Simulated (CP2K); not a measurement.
**Inner-shell spectrum of 2-mercaptothiophene**

Aim: the absorption lines of gas-phase 2-mercaptothiophene (S L₂,₃ edge), atom by atom, and how they depend on functional, basis and the core-level correction.

Program: CP2K 2026.2. Level of theory: linear-response TDDFT with core-valence separation, all-electron GAPW. Results are calculated unless marked as measured.

### 1. Starting point

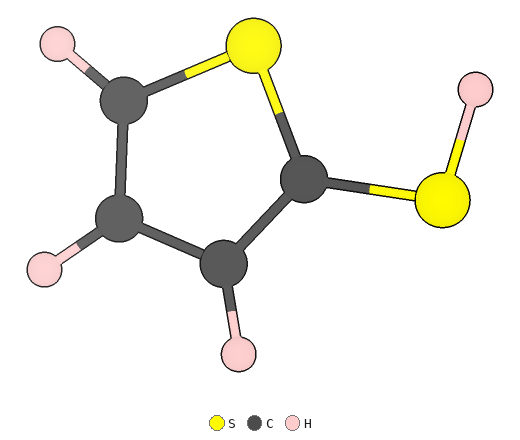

The cell as given, tilted (sulfur yellow, carbon dark grey, hydrogen pink).

Bond lengths: S1–C2 1.751 Å, C2–C3 1.377 Å, C3–C4 1.427 Å, C4–C5 1.378 Å, C2–S6 1.708 Å, C5–S6 1.712 Å, S1–H7 1.341 Å, C3–H8 1.083 Å, C4–H9 1.083 Å, C5–H10 1.082 Å. Angles: S1–C2–C3 125.9°, S1–C2–S6 122.1°, C3–C2–S6 112.0°, C2–S1–H7 97.2°, C2–C3–C4 112.1°, C2–C3–H8 123.6°, C4–C3–H8 124.3°, C3–C4–C5 111.9°, C3–C4–H9 124.6°, C5–C4–H9 123.5°, C4–C5–S6 112.0°, C4–C5–H10 127.8°, S6–C5–H10 120.2°, C2–S6–C5 92.0°.

### 2. Relaxing the start structure

The start structure is a rough guess, built from the bonding pattern.

run.inp

```
&GLOBAL
  PROJECT mol
  RUN_TYPE GEO_OPT
  PRINT_LEVEL LOW
  PREFERRED_DIAG_LIBRARY SCALAPACK
&END GLOBAL
&MOTION
  &GEO_OPT
    OPTIMIZER BFGS
    MAX_ITER 60
    MAX_FORCE 6.0E-4
    MAX_DR 6.0E-3
    RMS_DR 3.0E-3
  &END GEO_OPT
&END MOTION
&FORCE_EVAL
  &DFT
    BASIS_SET_FILE_NAME BASIS_MOLOPT_UZH
    POTENTIAL_FILE_NAME POTENTIAL_UZH
    CHARGE 0
    &MGRID
      CUTOFF 320
      REL_CUTOFF 40
    &END MGRID
    &SCF
      EPS_SCF 1.0E-6
      MAX_SCF 60
    &END SCF
    &XC
      &XC_FUNCTIONAL PBE
      &END XC_FUNCTIONAL
    &END XC
  &END DFT
  &SUBSYS
    &CELL
      ABC 13 13 13
      PERIODIC XYZ
    &END CELL
    &TOPOLOGY
      &CENTER_COORDINATES
      &END CENTER_COORDINATES
    &END TOPOLOGY
    &COORD
      S     2.688000   -0.076300   -0.126000
      C     0.942600    0.039500   -0.037700
      C     0.058300   -1.014600   -0.102100
      C    -1.298300   -0.584800   -0.000100
      C    -1.395800    0.782300    0.138300
      S     0.140700    1.536200    0.144400
      H     2.950600    1.233400   -0.009200
      H     0.364200   -2.047600   -0.216800
      H    -2.156500   -1.245100   -0.027000
      H    -2.293800    1.377000    0.236200
    &END COORD
    &KIND S
      BASIS_SET TZV2P-MOLOPT-PBE-GTH-q6
      POTENTIAL GTH-PBE-q6
    &END KIND
    &KIND C
      BASIS_SET TZV2P-MOLOPT-PBE-GTH-q4
      POTENTIAL GTH-PBE-q4
    &END KIND
    &KIND H
      BASIS_SET TZV2P-MOLOPT-PBE-GTH-q1
      POTENTIAL GTH-PBE-q1
    &END KIND
  &END SUBSYS
&END FORCE_EVAL
```

Command:

```bash
$ OMP_NUM_THREADS=2 cp2k.psmp -i run.inp -o run.out
```

Numbers of over 12 decimals in the logs are rounded to 6 here.

Output:

```text
 [... set-up and first SCF ...]
    17 DIIS/Diag.  0.32E-06    1.6     0.00000046       -45.5143962510 -1.51E-12
  *** SCF run converged in    17 steps ***
  Electronic density on regular grids:        -32.0000000000        0.0000000000
  Core density on regular grids:               31.9999999971       -0.0000000029
  Total charge density on r-space grids:       -0.0000000029
  Total charge density g-space grids:          -0.0000000029
  Overlap energy of the core charge distribution:               2.10929e-06
[...]
Total charge density on r-space grids:       -0.0000000028
  Total charge density g-space grids:          -0.0000000028
  Overlap energy of the core charge distribution:               1.94893e-06
  Self energy of the core charge distribution:               -107.297950
  Core Hamiltonian energy:                                     29.324903
  Hartree energy:                                              45.295694
  Exchange-correlation energy:                                -12.837697
  Total energy:                                               -45.515047
 ENERGY| Total FORCE_EVAL ( QS ) energy [hartree]            -45.515047
```

It took 2.6 min on 2 threads of Arm Neoverse V2, shared host; peak memory 1.2 GiB; 3.9 min of CPU time.

The optimisation converged. Bond lengths (Å): S1–C2 1.759, C2–C3 1.381, C2–S6 1.731, C3–C4 1.424, C4–C5 1.374, C5–S6 1.724, S–H 1.350, C–H 1.085 to 1.088.

### 3. S L₂,₃ edge, PBEh(45%), aug-cc-pVDZ

One atom of each bonding pattern is excited: S1 (bonded to C and H) and S6 (bonded to 2 C).

run.inp

```
&GLOBAL
  PROJECT mol
  RUN_TYPE ENERGY
  PRINT_LEVEL LOW
  PREFERRED_DIAG_LIBRARY SCALAPACK
&END GLOBAL
&FORCE_EVAL
  &DFT
    BASIS_SET_FILE_NAME EMSL_BASIS_SETS
    POTENTIAL_FILE_NAME POTENTIAL
    AUTO_BASIS RI_XAS MEDIUM
    CHARGE 0
    &MGRID
      CUTOFF 300
      REL_CUTOFF 50
      NGRIDS 5
    &END MGRID
    &QS
      METHOD GAPW
    &END QS
    &POISSON
      PERIODIC NONE
      PSOLVER WAVELET
    &END POISSON
    &SCF
      SCF_GUESS ATOMIC
      EPS_SCF 1.0E-07
      MAX_SCF 60
    &END SCF
    &RELATIVISTIC
      METHOD ZORA
      ZORA_TYPE MP
      TRANSFORMATION ATOM
    &END RELATIVISTIC
    &XC
      &XC_FUNCTIONAL
        &HYB_GGA_XC_PBEH
          _BETA 0.45
        &END HYB_GGA_XC_PBEH
      &END XC_FUNCTIONAL
      &HF
        FRACTION 0.45
        &MEMORY
          MAX_MEMORY 4800
        &END MEMORY
      &END HF
    &END XC
    &XAS_TDP
      &DONOR_STATES
        DEFINE_EXCITED BY_INDEX
        ATOM_LIST 1 6
        STATE_TYPES 2p 2p
        N_SEARCH 14
        LOCALIZE
      &END DONOR_STATES
      TAMM_DANCOFF T
      N_EXCITED 16
      EXCITATIONS RCS_SINGLET
      EXCITATIONS RCS_TRIPLET
      SOC
      GRID S 150 200
      &KERNEL
        RI_REGION 3
        &XC_FUNCTIONAL
          &HYB_GGA_XC_PBEH
            _BETA 0.45
          &END HYB_GGA_XC_PBEH
        &END XC_FUNCTIONAL
        &EXACT_EXCHANGE
          FRACTION 0.45
        &END EXACT_EXCHANGE
      &END KERNEL
    &END XAS_TDP
    &LOCALIZE
    &END LOCALIZE
  &END DFT
  &SUBSYS
    &CELL
      ABC 14 14 14
      PERIODIC NONE
    &END CELL
    &TOPOLOGY
      &CENTER_COORDINATES
      &END CENTER_COORDINATES
    &END TOPOLOGY
    &COORD
      S     2.705671   -0.095886   -0.129482
      C     0.954988    0.042393   -0.037434
      C     0.059721   -1.007913   -0.099618
      C    -1.294388   -0.577507    0.001554
      C    -1.418034    0.784423    0.138109
      S     0.126711    1.550945    0.144890
      H     2.968855    1.223243   -0.012043
      H     0.362881   -2.046238   -0.214559
      H    -2.146511   -1.253295   -0.027315
      H    -2.319894    1.379834    0.235899
    &END COORD
    &KIND S
      BASIS_SET aug-cc-pVDZ
      POTENTIAL ALL
    &END KIND
    &KIND C
      BASIS_SET aug-cc-pVDZ
      POTENTIAL ALL
    &END KIND
    &KIND H
      BASIS_SET aug-cc-pVDZ
      POTENTIAL ALL
    &END KIND
  &END SUBSYS
&END FORCE_EVAL
```

Output:

```text
[banner, memory and clock lines left out]
 [... set-up lines ...]
 [... banner ...]
 TOTAL NUMBERS AND MAXIMUM NUMBERS
  Total number of            - Atomic kinds:                                   3
                             - Atoms:                                         10
                             - Shell sets:                                    68
                             - Shells:                                        78
                             - Primitive Cartesian functions:                144
                             - Cartesian basis functions:                    194
                             - Spherical basis functions:                    182
  Maximum angular momentum of the orbital basis functions:                     2
 SCF PARAMETERS         Density guess:                                    ATOMIC
                        max_scf:                                              60
                        max_scf_history:                                       0
                        max_diis:                                              4
                        eps_scf:                                        1.00E-07
                        eps_scf_history:                                0.00E+00
                        eps_diis:                                       1.00E-01
                        eps_eigval:                                     1.00E-05
                        level_shift [a.u.]:                             0.000000
                        Mixing method:                           DIRECT_P_MIXING
                        No outer SCF
 Extrapolation method: initial_guess
 Number of electrons:                                                         60
 Number of occupied orbitals:                                                 30
 Number of molecular orbitals:                                                30
 Number of orbital functions:                                                182
 Number of independent orbital functions:                                    182
 SCF WAVEFUNCTION OPTIMIZATION
  Step     Update method      Time    Convergence         Total energy    Change
     1 P_Mix/Diag. 0.40E+00   15.2     1.44975892      -955.7622316401 -9.56E+02
     2 P_Mix/Diag. 0.40E+00    3.2     0.92731636      -954.8518340923  9.10E-01
     3 P_Mix/Diag. 0.40E+00    3.3     0.58872461      -954.4294898924  4.22E-01
     4 P_Mix/Diag. 0.40E+00    3.2     0.36769392      -954.2216723601  2.08E-01
     5 P_Mix/Diag. 0.40E+00    3.7     0.22731622      -954.1138820895  1.08E-01
     6 P_Mix/Diag. 0.40E+00    3.5     0.13929151      -954.0554893106  5.84E-02
     7 P_Mix/Diag. 0.40E+00    4.7     0.08464322      -954.0227990377  3.27E-02
     8 DIIS/Diag.  0.18E-02    4.7     0.04961130      -954.0040661103  1.87E-02
     9 DIIS/Diag.  0.14E-03    3.7     0.00021414      -953.9773237637  2.67E-02
    10 DIIS/Diag.  0.15E-03    4.8     0.00081387      -953.9773237476  1.61E-08
    11 DIIS/Diag.  0.46E-04    4.7     0.00013446      -953.9773239112 -1.64E-07
    12 DIIS/Diag.  0.34E-04    4.4     0.00006152      -953.9773239229 -1.17E-08
    13 DIIS/Diag.  0.12E-04    4.4     0.00001017      -953.9773239250 -2.14E-09
    14 DIIS/Diag.  0.43E-05    4.2     0.00000364      -953.9773239254 -3.22E-10
    15 DIIS/Diag.  0.11E-05    4.3     0.00000187      -953.9773239254 -2.73E-11
    16 DIIS/Diag.  0.65E-06    3.6     0.00000069      -953.9773239254 -2.16E-12
    17 DIIS/Diag.  0.32E-06    3.3     0.00000041      -953.9773239254  3.41E-13
    18 DIIS/Diag.  0.15E-06    4.1     0.00000024      -953.9773239254 -1.14E-13
    19 DIIS/Diag.  0.67E-07    4.2     0.00000009      -953.9773239254  9.09E-13
  *** SCF run converged in    19 steps ***
  Electronic density on regular grids:        -38.6887592296       21.3112407704
  Core density on regular grids:               60.0000000000       -0.0000000000
  Hard and soft densities (Lebedev):         -215.7621085113     -194.4508688187
  Total Rho_soft + Rho1_hard - Rho1_soft      -59.9999989222
  Total charge density (r-space):               0.0000010778
  Total Rho_soft + Rho0_soft (g-space):         0.0000013718
  Overlap energy of the core charge distribution:               7.5414e-06
  Self energy of the core charge distribution:               -465.979867
  Core Hamiltonian energy:                                   -487.385570
  Hartree energy:                                             141.141377
  Exchange-correlation energy:                                -11.109296
  Hartree-Fock Exchange energy:                               -32.481346
  GAPW| Exc from hard and soft atomic rho1:                   -30.579942
  GAPW| local Eh = 1 center integrals:                        -67.582687
  Total energy:                                              -953.977324
  !===========================================================================!
  !                              XAS TDP                                      !
  !    Starting TDDFPT driven X-rays absorption spectroscopy calculations     !
  !===========================================================================!
  # Create and initialize the XAS_TDP environment
 LOCALIZE| The spread relative to a set of orbitals is computed
 LOCALIZE| Orbitals to be localized: Those with index between          1 and       14
 LOCALIZE| Spread defined by the Berry phase operator
 LOCALIZE| Optimal unitary transformation generated by Jacobi algorithm
  XAS_TDP| Reference calculation: Restricted Closed-Shell Kohn-Sham
  XAS_TDP| Tamm-Dancoff Approximation (TDA): On
  XAS_TDP| Transition Dipole Representation: VELOCITY
  XAS_TDP| EPS_PGF_XAS: 1.0E-05 (= EPS_PGF_ORB)
  XAS_TDP| EPS_FILTER: 1.0E-10
  XAS_TDP| Radial Grid(s) Info: Kind,  na,  nr
                                   S, 150, 200
  XAS_TDP| RI Region's Radius:  3.00 Ang
  XAS_TDP| XC Kernel Functional(s) used for the kernel:
 [... set-up lines ...]
  XAS_TDP| Exact Exchange Kernel: Yes
  EXACT_EXCHANGE| Scale: 0.450
  EXACT_EXCHANGE| Potential : Coulomb
  EXACT_EXCHANGE| EPS_SCREENING: 1.0E-08
  XAS_TDP| Overlap matrix occupation:  1.00
  # Localizing core orbitals for better identification
    Spread Functional     sum_in -w_i ln(|z_in|^2)    sum_in w_i(1-|z_in|^2)
                          sum_in w_i(1-|z_in|^2)/n
    Initial Spread (Berry) :                 2.5419339786        2.5357856780
                                             0.1811275484
    Localization by iterative Jacobi rotation
    Localization  for spin   1 converged in   7457 iterations
    Spread Functional     sum_in -w_i ln(|z_in|^2)    sum_in w_i(1-|z_in|^2)
                          sum_in w_i(1-|z_in|^2)/n
    Total Spread (Berry) :                   2.0088657840        2.0055127287
                                             0.1432509092
  # Diagonalize localized MOs wrt the KS matrix in the subspace of each excited
    atom for better donor state identification.
  # Assign the relevant subset of the   14  lowest energy MOs to excited atoms
                    Associated    Associated        Distance to   MO spread (Ang^2)
  Spin  MO index    atom index     atom kind    MO center (Ang)   -w_i ln(|z_ij|^2)
     1         1             6             S          3.935E-06           3.563E-03
     1         2             1             S          3.640E-06           3.555E-03
     1         7             6             S          2.001E-03           7.639E-02
     1         8             1             S          2.390E-03           7.633E-02
     1         9             6             S          2.324E-04           6.826E-02
     1        10             6             S          1.875E-03           6.820E-02
     1        11             6             S          3.953E-05           6.808E-02
     1        12             1             S          3.074E-04           6.827E-02
     1        13             1             S          2.166E-03           6.819E-02
     1        14             1             S          4.380E-05           6.805E-02
  # Integrating the xc kernel on the atomic grids ...
      Excited atom, natoms in RI_REGION:
                 1                    4
                 6                    7
  # Computing the RI 3-center Coulomb integrals ...
  # Computing the RI 3-center Exchange integrals for batch    1(/   1) of 2 atoms of kind: S
  # Start of calculations for donor state of type 2p for atom   1 of kind S
    The following localized MO(s) have been associated with the donor state(s)
    based on the overlap with the components of a minimal STO basis:
                                             Spin   MO index     overlap(sum)
                                                1         12          1.47143
                                                1         13          1.38548
                                                1         14          1.13249
    The next best overlap for spin 1 is 0.00736 for MO with index    8
    Mulliken population analysis retricted to the associated MO(s) yields:
                                                  Spin  MO index     charge
                                                     1        12      1.001
                                                     1        13      1.001
                                                     1        14      1.000
    Calculations done:
    First singlet XAS excitation energy (eV):                163.924696
    First triplet XAS excitation energy (eV):                163.750512
    First SOC XAS excitation energy (eV):                    163.386726
  # Start of calculations for donor state of type 2p for atom   6 of kind S
    The following localized MO(s) have been associated with the donor state(s)
    based on the overlap with the components of a minimal STO basis:
                                             Spin   MO index     overlap(sum)
                                                1          9          1.38412
                                                1         10          1.37954
                                                1         11          1.12933
    The next best overlap for spin 1 is 0.01050 for MO with index    7
    Mulliken population analysis retricted to the associated MO(s) yields:
                                                  Spin  MO index     charge
                                                     1         9      1.003
                                                     1        10      1.002
                                                     1        11      1.000
    Calculations done:
    First singlet XAS excitation energy (eV):                164.628541
    First triplet XAS excitation energy (eV):                164.371347
    First SOC XAS excitation energy (eV):                    164.036754
  !===========================================================================!
  !     End of TDDFPT driven X-rays absorption spectroscopy calculations      !
  !===========================================================================!
 ENERGY| Total FORCE_EVAL ( QS ) energy [hartree]           -953.977324
```

Run time: 2 min. Hardware: 2 threads; peak memory 2.1 GiB.

182 basis functions. The leading line of an atom is its first one with 35 % of the strongest within 2.5 eV of its lowest line over the strength cut. The first lines with a strength over 0.0003, states within 0.01 eV together:

| atom | energy (eV) | states | strength, one atom |
| --- | --- | --- | --- |
| S1 (bonded to C and H) | 163.56 | 1 | 0.0017 |
|  | 163.82 | 1 | 0.0014 |
|  | 164.63 | 1 | 0.0010 |
|  | 164.74 | 1 | 0.0008 |
|  | 164.78 | 1 | 0.0017 |
|  | 164.88 | 1 | 0.0029 |
|  | 164.92 | 1 | 0.0054 |
| S6 (bonded to 2 C) | 164.20 | 2 | 0.0020 |
|  | 164.37 | 1 | 0.0006 |
|  | 164.60 | 2 | 0.0004 |
|  | 164.77 | 1 | 0.0011 |
|  | 165.30 | 1 | 0.0015 |
|  | 165.51 | 1 | 0.0015 |
|  | 165.85 | 1 | 0.0027 |

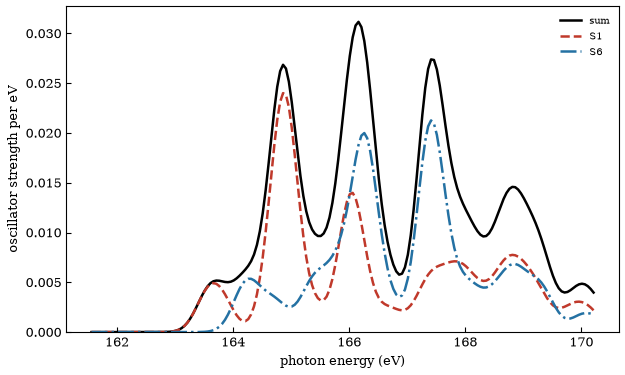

The S L₂,₃ spectrum of all atoms, Gaussian full width 0.5 eV.

(Part 1 of 3 ends here.)

[Banner, clock and machine lines of the logs are left out without a mark of their own.]

[Logs are printed without paths, hosts, clocks, repeated set-up lines and the standing remarks that a program may print on its own settings, such as how far it seeks lower states.]

[Hosts, paths, dates, database ids (printed as entryN), source tags and the programs' standing remarks are cut or masked in the printed files.]
